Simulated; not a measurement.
Geometry relaxation, with input and output: YbTl₃ (part 1 of 2)

System: YbTl₃ (Pm-3m, 4 atoms in the cell).
Method: DFT PBE, scalar-relativistic, plane waves, PAW, no spin polarisation.

The structure was built on a prototype by a generator; it need not be a known phase.

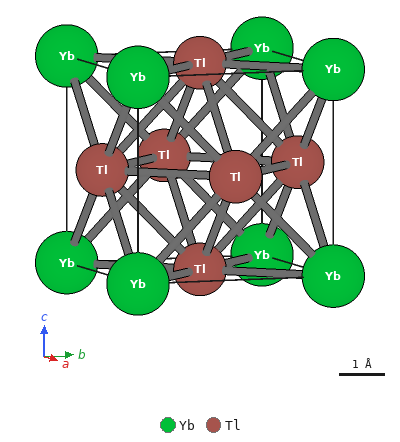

The structure as given in the input (ball-and-stick view of the cell of the calculation, seen slightly off an axis). An atom can appear more than once, as a periodic image. Near neighbours in the periodic cell (some may lie outside the picture): Yb has 12 Tl at 3.27 Å; Tl has 8 Tl at 3.27 Å and 4 Yb at 3.27 Å.

Input file:
```yaml
crystal:
  lattice:
    - [4.6283261, 0.0, 0.0]
    - [0.0, 4.6283261, 0.0]
    - [0.0, 0.0, 4.6283261]
  atoms:
    - { symbol: Yb, position: [0.0, 0.0, 0.0] }
    - { symbol: Tl, position: [0.0, 0.5, 0.5] }
    - { symbol: Tl, position: [0.5, 0.5, 0.0] }
    - { symbol: Tl, position: [0.5, 0.0, 0.5] }
basis:
  ecutwfc: 420
kpoints:
  mp_grid: { grid: [8, 8, 8] }
hamiltonian:
  xc: pbe
scf:
  occupations: { method: gaussian, width: 0.05 }
output:
  forces: true
  stress: true
  eigenvalues: true
  write_density: true
  write_potential: true
  elf: true
  volumetric_format: npy
relax:
  adjacent_minimum: "off"
  f_tol: 0.005
  max_steps: 80
  cell: { stress_tol: 0.05 }
```

Launched with:
```bash
dft run input.yaml --threads 8 --pin off --max-ram 14336MiB --backend cpu --events-out ev --progress --plain --runs-dir out
```

Log:
```
Engine: dft, aarch64-unknown-linux-gnu
Pseudopotentials: kind: paw
Pseudopotential: Yb, paw, valence charge 24, recommended cutoff 420 eV (normal), Yb.paw
Pseudopotential: Tl, paw, valence charge 13, recommended cutoff 420 eV (normal), Tl.paw
Functional definition: PBE
  parameter kappa = 0.804
  parameter beta = 0.06672455060314922
  exchange = pbe_x(kappa = kappa, mu = beta*pi^2/3)
  correlation = pbe_c(beta = beta)
Crystal: 4 atoms, lattice volume = 99.145 Å³
Basis set: ecut = 420 eV, 1935 PW (Γ), exchange–correlation on 64×64×64 points (8 copies of the dense FFT grid, shifted against one another)
Bands: 38, of which v1, the nominal top of the filled ones, is band 32 counted from 1 (31 counted from 0)
Symmetry: 48 space group operations
Space group: Pm-3m (ITA 221), of the structure as read, at distance tolerance 4.6e-5 Å
k-points: 35 of 512
Non-local potential: Yb, projectors of the file, l = 0: 3, l = 1: 2, l = 2: 2, l = 3: 3
Non-local potential: Tl, projectors of the file, l = 0: 2, l = 1: 2, l = 2: 2, l = 3: 1
PAW form: soft (Blöchl's): semilocal exchange-correlation on the pseudo side does not see the compensation charge
PAW one-centre angular grid: Yb, 590 points (default); XC on 64 Gauss nodes
PAW one-centre angular grid: Tl, 590 points (default); XC on 64 Gauss nodes
Initial density: superposition of atomic densities (neutral atoms: chi_scale 0, normalization atom), corrected by the library's trained network
Initial wavefunctions: pseudopotential atomic-orbital guess
Functional: x = pbe(κ = 0.804, μ = 0.2195149727645171), c = pbe(β = 0.06672455060314922)
SCF iter   1: F=—  HF=-48128.072252 eV  |F-HF|=—  |Δ(HF+E_count)|=         —  Δρ=1.15e-2  dr2=1.62e-1  ethr=1.77e-3  ⟨swp⟩=7.2  Hψ=5501  notcnv=0  defer=1
preconditioner: auto → Kerker (q_TF=auto, 2.530 Å⁻¹)  [metal: Δε(μ)=0.068 eV  Ē_g=11.862 eV  σ=0.050 eV  W_gap=0.49  n_scr=26 (ndim 8)  ℏωp=29.1 eV  f_vac=0.000  D(μ)=1.86/eV (n_scr^D=6)]
SCF iter   2: F=—  HF=-48128.058538 eV  |F-HF|=—  |Δ(HF+E_count)|=   1.37e-2  Δρ=3.95e-3  dr2=3.09e-2  ethr=2.58e-4  ⟨swp⟩=2.2  Hψ=2403  notcnv=0  defer=23
SCF iter   3: F=—  HF=-48128.053235 eV  |F-HF|=—  |Δ(HF+E_count)|=   5.30e-3  Δρ=1.37e-3  dr2=6.76e-3  ethr=4.91e-5  ⟨swp⟩=1.6  Hψ=1575  notcnv=0  defer=27
SCF iter   4: F=—  HF=-48128.052217 eV  |F-HF|=—  |Δ(HF+E_count)|=   1.02e-3  Δρ=6.56e-4  dr2=8.04e-4  ethr=1.07e-5  ⟨swp⟩=2.0  Hψ=1704  notcnv=0  defer=27
SCF iter   5: F=—  HF=-48128.052087 eV  |F-HF|=—  |Δ(HF+E_count)|=   1.30e-4  Δρ=1.78e-4  dr2=7.68e-5  ethr=1.28e-6  ⟨swp⟩=2.7  Hψ=2269  notcnv=0  defer=27
SCF iter   6: F=—  HF=-48128.052102 eV  |F-HF|=—  |Δ(HF+E_count)|=   1.50e-5  Δρ=8.31e-5  dr2=4.18e-6  ethr=1.22e-7  ⟨swp⟩=2.0  Hψ=2385  notcnv=0  defer=30
SCF iter   7: F=—  HF=-48128.052101 eV  |F-HF|=—  |Δ(HF+E_count)|=   1.50e-6  Δρ=1.98e-5  dr2=3.71e-7  ethr=6.64e-9  ⟨swp⟩=2.6  Hψ=2403  notcnv=0  defer=30
SCF iter   8: F=—  HF=-48128.052101 eV  |F-HF|=—  |Δ(HF+E_count)|=   5.57e-8  Δρ=9.08e-6  dr2=9.00e-8  ethr=1.59e-10  ⟨swp⟩=15.3  Hψ=13871  notcnv=0
SCF iter   9: F=-48128.052101 eV  HF=-48128.052101 eV  |F-HF|=1.14e-9  |Δ(HF+E_count)|=   6.63e-9  Δρ=1.65e-6  dr2=3.17e-9  ethr=1.43e-10  ⟨swp⟩=8.6  Hψ=8942  notcnv=0
SCF 1 converged in 9 iterations: F = -48128.052101 eV  dr2 = 3.17e-9
  greatest PAW one-centre occupation: 0.996 electrons in one spin orbital (limit 2), on the Yb atom at site 0 (counted from 0), in its partial waves of l = 0
relax step   1: F+E_penalty+E_count = -48128.05210069 eV  Δ(F+E_penalty+E_count) = +0.000e0 eV  max|allowed force component| = 2.501e-28 eV/Å  Δτ_max = 0.0000 Å  P = +6.474 GPa  Ω = 99.145 Å³  (9 SCF iters, dr2 threshold 1.00e-7 eV, accepted)
Crystal: 4 atoms, lattice volume = 114.364 Å³
Basis set: ecut = 420 eV, 2205 PW (Γ), exchange–correlation on 64×64×64 points (8 copies of the dense FFT grid, shifted against one another)
Initial density: handed on by an earlier stage of this run
Initial wavefunctions: those handed on with the density
iter 1 solved again at ethr=2.87e-4 eV; its pass at ethr=3.10e-3 eV (dr2=1.81e-1 eV) is discarded
SCF iter   1: F=—  HF=-48128.350922 eV  |F-HF|=—  |Δ(HF+E_count)|=         —  Δρ=1.27e-2  dr2=1.70e-1  ethr=2.87e-4  ⟨swp⟩=2.0  Hψ=9293  notcnv=0
preconditioner: auto → Kerker (q_TF=auto, 2.470 Å⁻¹)  [metal: Δε(μ)=0.008 eV  Ē_g=11.578 eV  σ=0.050 eV  W_gap=0.09  n_scr=26 (ndim 8)  ℏωp=27.1 eV  f_vac=0.000  D(μ)=4.54/eV (n_scr^D=32)]
SCF iter   2: F=—  HF=-48128.313229 eV  |F-HF|=—  |Δ(HF+E_count)|=   3.77e-2  Δρ=4.90e-3  dr2=5.77e-2  ethr=2.70e-4  ⟨swp⟩=2.9  Hψ=1956  notcnv=0
SCF iter   3: F=—  HF=-48128.303177 eV  |F-HF|=—  |Δ(HF+E_count)|=   1.01e-2  Δρ=2.02e-3  dr2=1.05e-2  ethr=9.17e-5  ⟨swp⟩=2.6  Hψ=2507  notcnv=0
SCF iter   4: F=—  HF=-48128.301065 eV  |F-HF|=—  |Δ(HF+E_count)|=   2.11e-3  Δρ=8.27e-4  dr2=2.91e-3  ethr=1.67e-5  ⟨swp⟩=2.8  Hψ=2110  notcnv=0
SCF iter   5: F=—  HF=-48128.300269 eV  |F-HF|=—  |Δ(HF+E_count)|=   7.95e-4  Δρ=2.59e-4  dr2=2.40e-4  ethr=4.62e-6  ⟨swp⟩=3.0  Hψ=2646  notcnv=0
SCF iter   6: F=—  HF=-48128.300246 eV  |F-HF|=—  |Δ(HF+E_count)|=   2.30e-5  Δρ=1.01e-4  dr2=1.36e-5  ethr=3.82e-7  ⟨swp⟩=2.9  Hψ=2684  notcnv=0
SCF iter   7: F=—  HF=-48128.300246 eV  |F-HF|=—  |Δ(HF+E_count)|=   5.05e-7  Δρ=2.68e-5  dr2=8.72e-7  ethr=2.17e-8  ⟨swp⟩=2.4  Hψ=2493  notcnv=0
SCF iter   8: F=—  HF=-48128.300246 eV  |F-HF|=—  |Δ(HF+E_count)|=   1.81e-7  Δρ=3.01e-5  dr2=9.72e-7  ethr=6.35e-10  ⟨swp⟩=15.2  Hψ=14971  notcnv=0
SCF iter   9: F=-48128.300246 eV  HF=-48128.300246 eV  |F-HF|=3.83e-8  |Δ(HF+E_count)|=   2.65e-7  Δρ=3.22e-6  dr2=1.59e-8  ethr=6.35e-10  ⟨swp⟩=9.7  Hψ=12280  notcnv=0
SCF 2 converged in 9 iterations: F = -48128.300246 eV  dr2 = 1.59e-8
relax step   2: F+E_penalty+E_count = -48128.30024568 eV  Δ(F+E_penalty+E_count) = -2.481e-1 eV  max|allowed force component| = 6.692e-29 eV/Å  Δτ_max = 0.0000 Å  P = -0.212 GPa  Ω = 114.364 Å³  energy of the carried Pulay correction = -4.898e-3 eV  (9 SCF iters, dr2 threshold 4.00e-7 eV, accepted)
Crystal: 4 atoms, lattice volume = 113.809 Å³
iter 1 solved again at ethr=6.12e-7 eV; its pass at ethr=3.10e-3 eV (dr2=3.85e-4 eV) is discarded
SCF iter   1: F=—  HF=-48128.300931 eV  |F-HF|=—  |Δ(HF+E_count)|=         —  Δρ=3.74e-4  dr2=1.46e-4  ethr=6.12e-7  ⟨swp⟩=3.0  Hψ=6946  notcnv=0
preconditioner: auto → Kerker (q_TF=auto, 2.472 Å⁻¹)  [metal: Δε(μ)=0.029 eV  Ē_g=11.415 eV  σ=0.050 eV  W_gap=0.31  n_scr=26 (ndim 8)  ℏωp=27.2 eV  f_vac=0.000  D(μ)=3.27/eV (n_scr^D=26)]
SCF iter   2: F=—  HF=-48128.300900 eV  |F-HF|=—  |Δ(HF+E_count)|=   3.14e-5  Δρ=1.79e-4  dr2=4.76e-5  ethr=2.32e-7  ⟨swp⟩=2.2  Hψ=2447  notcnv=0
SCF iter   3: F=—  HF=-48128.300873 eV  |F-HF|=—  |Δ(HF+E_count)|=   2.66e-5  Δρ=4.08e-5  dr2=4.48e-6  ethr=7.56e-8  ⟨swp⟩=2.9  Hψ=2701  notcnv=0
SCF iter   4: F=—  HF=-48128.300872 eV  |F-HF|=—  |Δ(HF+E_count)|=   1.25e-6  Δρ=1.72e-5  dr2=6.17e-7  ethr=7.12e-9  ⟨swp⟩=2.1  Hψ=2412  notcnv=0
SCF iter   5: F=—  HF=-48128.300872 eV  |F-HF|=—  |Δ(HF+E_count)|=   1.65e-7  Δρ=1.01e-5  dr2=1.19e-7  ethr=9.80e-10  ⟨swp⟩=2.8  Hψ=2654  notcnv=0
SCF iter   6: F=-48128.300872 eV  HF=-48128.300872 eV  |F-HF|=4.34e-9  |Δ(HF+E_count)|=  3.42e-10  Δρ=1.68e-6  dr2=7.22e-9  ethr=1.79e-10  ⟨swp⟩=11.7  Hψ=11420  notcnv=0
SCF 3 converged in 6 iterations: F = -48128.300872 eV  dr2 = 7.22e-9
relax step   3: F+E_penalty+E_count = -48128.30087172 eV  Δ(F+E_penalty+E_count) = -6.260e-4 eV  max|allowed force component| = 4.868e-29 eV/Å  Δτ_max = 0.0000 Å  P = -0.057 GPa  Ω = 113.809 Å³  energy of the carried Pulay correction = -4.739e-3 eV  (6 SCF iters, dr2 threshold 1.13e-7 eV, accepted)
Crystal: 4 atoms, lattice volume = 113.619 Å³
iter 1 solved again at ethr=7.42e-8 eV; its pass at ethr=3.10e-3 eV (dr2=4.68e-5 eV) is discarded
SCF iter   1: F=—  HF=-48128.300973 eV  |F-HF|=—  |Δ(HF+E_count)|=         —  Δρ=1.29e-4  dr2=1.77e-5  ethr=7.42e-8  ⟨swp⟩=3.0  Hψ=6867  notcnv=0
preconditioner: auto → Kerker (q_TF=auto, 2.473 Å⁻¹)  [metal: Δε(μ)=0.029 eV  Ē_g=11.423 eV  σ=0.050 eV  W_gap=0.31  n_scr=26 (ndim 8)  ℏωp=27.2 eV  f_vac=0.000  D(μ)=3.23/eV (n_scr^D=26)]
SCF iter   2: F=—  HF=-48128.300967 eV  |F-HF|=—  |Δ(HF+E_count)|=   5.88e-6  Δρ=6.22e-5  dr2=5.85e-6  ethr=2.80e-8  ⟨swp⟩=2.0  Hψ=2386  notcnv=0
SCF iter   3: F=—  HF=-48128.300962 eV  |F-HF|=—  |Δ(HF+E_count)|=   5.14e-6  Δρ=1.41e-5  dr2=5.56e-7  ethr=9.28e-9  ⟨swp⟩=2.8  Hψ=2648  notcnv=0
SCF iter   4: F=—  HF=-48128.300962 eV  |F-HF|=—  |Δ(HF+E_count)|=   1.61e-7  Δρ=5.23e-6  dr2=7.94e-8  ethr=8.83e-10  ⟨swp⟩=2.1  Hψ=2447  notcnv=0
SCF iter   5: F=—  HF=-48128.300962 eV  |F-HF|=—  |Δ(HF+E_count)|=   2.06e-8  Δρ=3.99e-6  dr2=1.68e-8  ethr=1.26e-10  ⟨swp⟩=2.9  Hψ=2662  notcnv=0
SCF iter   6: F=-48128.300962 eV  HF=-48128.300962 eV  |F-HF|=9.53e-10  |Δ(HF+E_count)|=  2.40e-10  Δρ=4.55e-7  dr2=6.91e-10  ethr=1.28e-11  ⟨swp⟩=9.8  Hψ=10354  notcnv=0
SCF 4 converged in 6 iterations: F = -48128.300962 eV  dr2 = 6.91e-10
relax step   4: F+E_penalty+E_count = -48128.30096162 eV  Δ(F+E_penalty+E_count) = -8.990e-5 eV  max|allowed force component| = 1.870e-29 eV/Å  Δτ_max = 0.0000 Å  P = -0.002 GPa  Ω = 113.619 Å³  energy of the carried Pulay correction = -4.684e-3 eV  (6 SCF iters, dr2 threshold 8.06e-9 eV, accepted)
Basis set: ecut = 420 eV, 2205 PW (Γ), exchange–correlation on 72×72×72 points (8 copies of the dense FFT grid, shifted against one another)
Initial wavefunctions: pseudopotential atomic-orbital guess (no wavefunctions were taken with the density)
iter 1 solved again at ethr=3.07e-7 eV; its pass at ethr=3.10e-3 eV (dr2=1.93e-4 eV) is discarded
SCF iter   1: F=—  HF=-48128.305080 eV  |F-HF|=—  |Δ(HF+E_count)|=         —  Δρ=2.20e-4  dr2=1.03e-5  ethr=3.07e-7  ⟨swp⟩=3.7  Hψ=9609  notcnv=0
preconditioner: auto → Kerker (q_TF=auto, 2.473 Å⁻¹)  [metal: Δε(μ)=0.029 eV  Ē_g=11.425 eV  σ=0.050 eV  W_gap=0.31  n_scr=26 (ndim 8)  ℏωp=27.2 eV  f_vac=0.000  D(μ)=3.24/eV (n_scr^D=26)]
SCF iter   2: F=—  HF=-48128.305111 eV  |F-HF|=—  |Δ(HF+E_count)|=   3.05e-5  Δρ=1.22e-4  dr2=5.01e-6  ethr=1.63e-8  ⟨swp⟩=2.1  Hψ=2292  notcnv=0
SCF iter   3: F=—  HF=-48128.305118 eV  |F-HF|=—  |Δ(HF+E_count)|=   7.01e-6  Δρ=2.67e-5  dr2=1.12e-6  ethr=7.95e-9  ⟨swp⟩=2.0  Hψ=2438  notcnv=0
SCF iter   4: F=—  HF=-48128.305118 eV  |F-HF|=—  |Δ(HF+E_count)|=   2.93e-7  Δρ=6.92e-6  dr2=2.83e-8  ethr=1.78e-9  ⟨swp⟩=2.0  Hψ=2314  notcnv=0
SCF iter   5: F=—  HF=-48128.305118 eV  |F-HF|=—  |Δ(HF+E_count)|=   1.34e-8  Δρ=2.25e-6  dr2=2.88e-9  ethr=4.50e-11  ⟨swp⟩=2.0  Hψ=2345  notcnv=0
SCF iter   6: F=—  HF=-48128.305118 eV  |F-HF|=—  |Δ(HF+E_count)|=   1.08e-9  Δρ=2.90e-7  dr2=1.57e-10  ethr=4.58e-12  ⟨swp⟩=2.0  Hψ=2224  notcnv=0
SCF iter   7: F=-48128.305118 eV  HF=-48128.305118 eV  |F-HF|=4.37e-11  |Δ(HF+E_count)|=  1.46e-11  Δρ=1.05e-7  dr2=2.18e-11  ethr=1.00e-12  ⟨swp⟩=7.1  Hψ=7932  notcnv=0
SCF 5 converged in 7 iterations: F = -48128.305118 eV  dr2 = 2.18e-11
relax step   5: F+E_penalty+E_count = -48128.30511794 eV  Δ(F+E_penalty+E_count) = -4.156e-3 eV  max|allowed force component| = 1.663e-29 eV/Å  Δτ_max = 0.0000 Å  P = -0.018 GPa  Ω = 113.619 Å³  stress off target by 1.76e-2 GPa  SCF on the basis re-selected at this cell (its energy is not comparable with the rows above)  (7 SCF iters)
```

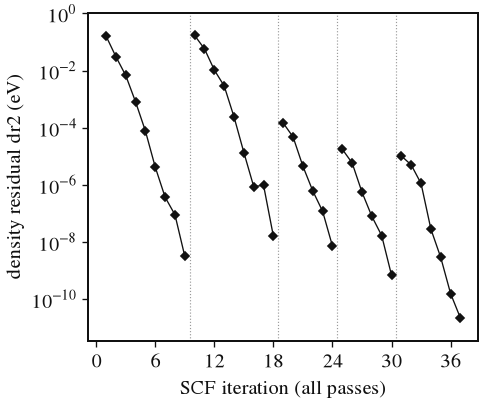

Convergence of the self-consistent field: density residual dr2 against the SCF iteration. The dotted lines part the SCF passes of the relaxation: geometry steps, rejected trials and re-solves on a re-selected basis. The 5 passes take 6 to 9 iterations each, 37 in all.

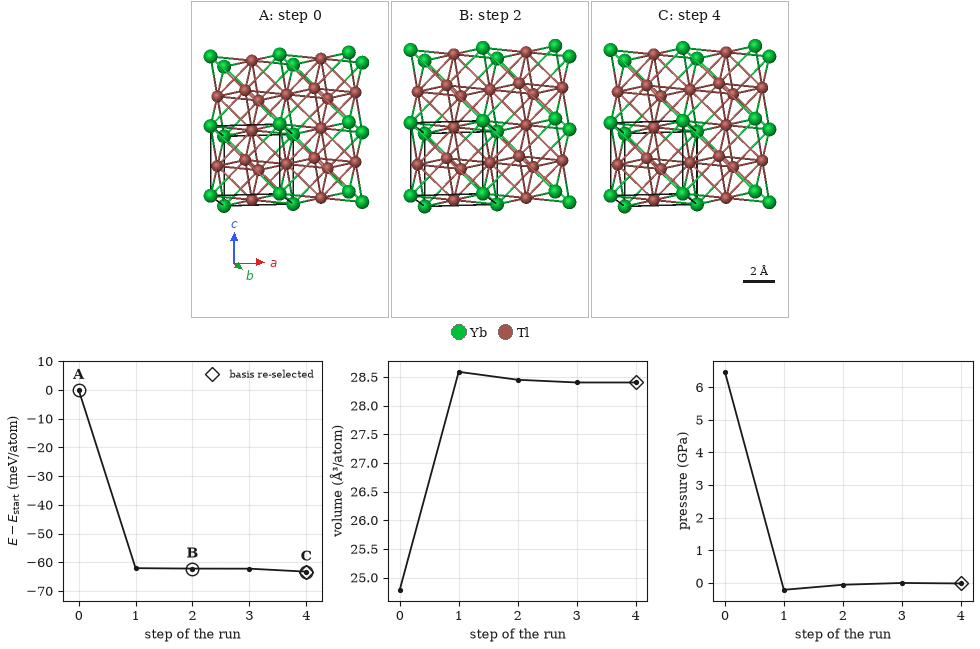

Frames of the relaxation (ball-and-stick view of the cell of the calculation, repeated 2 × 1 × 2, seen at an oblique angle) above the curves, on which the letters mark them (the first geometry is step 0 here and step 1 in the log).

Cost: the PBE cell relaxation behind this (4 atoms in its input) took 6.7 s of wall time on 8 threads of Arm Neoverse V2, with a peak memory of 0.62 GiB. The host was shared with other jobs. The program was a development build.
